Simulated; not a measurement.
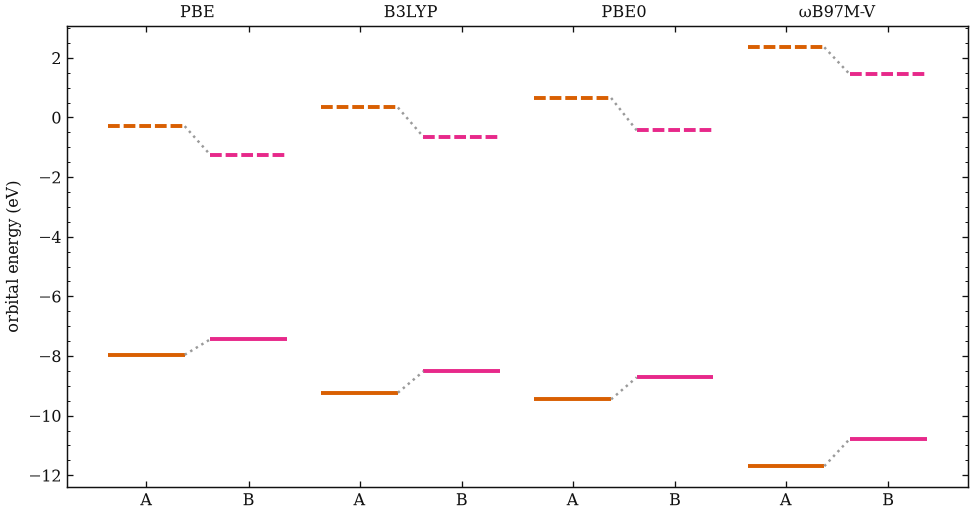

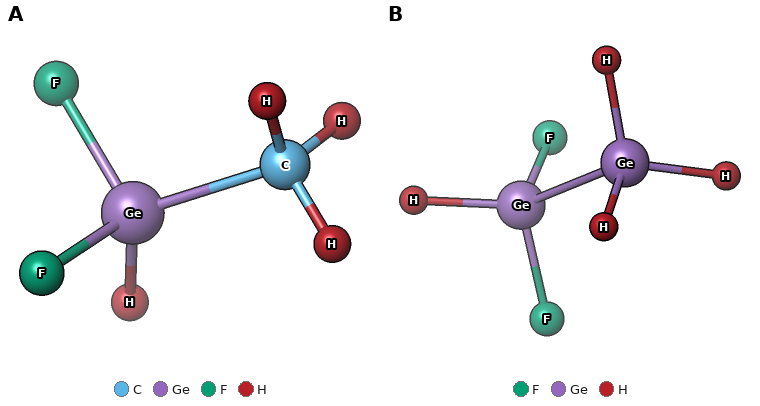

One change: A, CH₄F₂Ge (SMILES [CH3][GeH]([F])[F]), becomes B, Ge₂H₄F₂ (SMILES [F][GeH]([F])[GeH3]). CH₃ on Ge is replaced by GeH₃. HOMO (solid) and LUMO (dashed) computed in def2-TZVPP at PBE0-D4/def2-TZVP geometries, both minima by their frequencies, gas phase. Empty levels above zero depend strongly on the basis.

**What does the change do to HOMO and LUMO?**

PBE: the HOMO rises by 0.52 eV, the LUMO falls by 0.96 eV, and the separation goes from 7.67 to 6.18 eV. B3LYP: the HOMO rises by 0.72 eV, the LUMO falls by 0.99 eV, and the separation goes from 9.57 to 7.86 eV. PBE0: the HOMO rises by 0.74 eV, the LUMO falls by 1.09 eV, and the separation goes from 10.11 to 8.28 eV. ωB97M-V: the HOMO rises by 0.92 eV, the LUMO falls by 0.91 eV, and the separation goes from 14.05 to 12.22 eV.

**Do the functionals agree on the effect?**

They agree on the direction for both levels; the HOMO shift lies between 0.52 and 0.92 eV and the LUMO shift between −1.09 and −0.91 eV, while the separations themselves differ by up to 6.4 eV between functionals.
